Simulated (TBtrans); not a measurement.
# Conductance against thickness: layers of Au in Nb(100), on the host's sites

Runs of layers of Au in Nb(100), on the host's sites, by PBE in SIESTA and TBtrans, DZP basis; each point is a run of its own. The atoms stand where they were built, without relaxation. Spin–orbit coupling is left out. Both spins are treated alike.

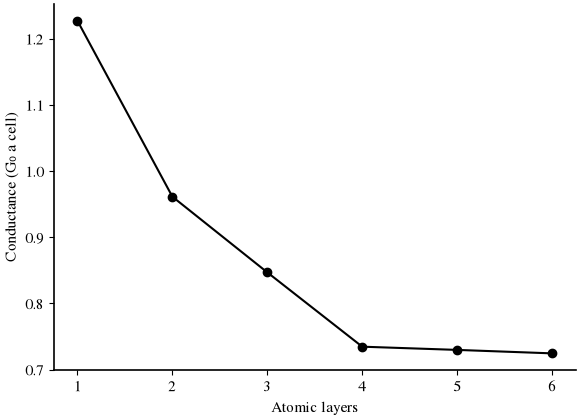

With one layer the conductance is 1.23 G₀ a cell, with six it is 0.724. In the plane the film is squeezed or stretched to the host's lattice.

Values given without a source come from calculations.

Measured cost of this study's runs, whether or not they are used above (TBtrans, transmission, PBE, k-mesh 8×8×2, basis DZP, transverse mesh 16×16), all on 4 MPI ranks of Arm Neoverse V1, shared host:

| formula | atoms | wall time |
| --- | --- | --- |
| Nb13Au | 14 | 88 s |
| Nb6Au | 14 | 88 s |
| Nb13Au3 | 16 | 90 s |
| Nb3Au | 16 | 90 s |
| Nb13Au5 | 18 | 92 s |
| Nb2Au | 18 | 92 s |

Each time is that of one step. Some steps read the files of earlier runs, which need not all be listed here.
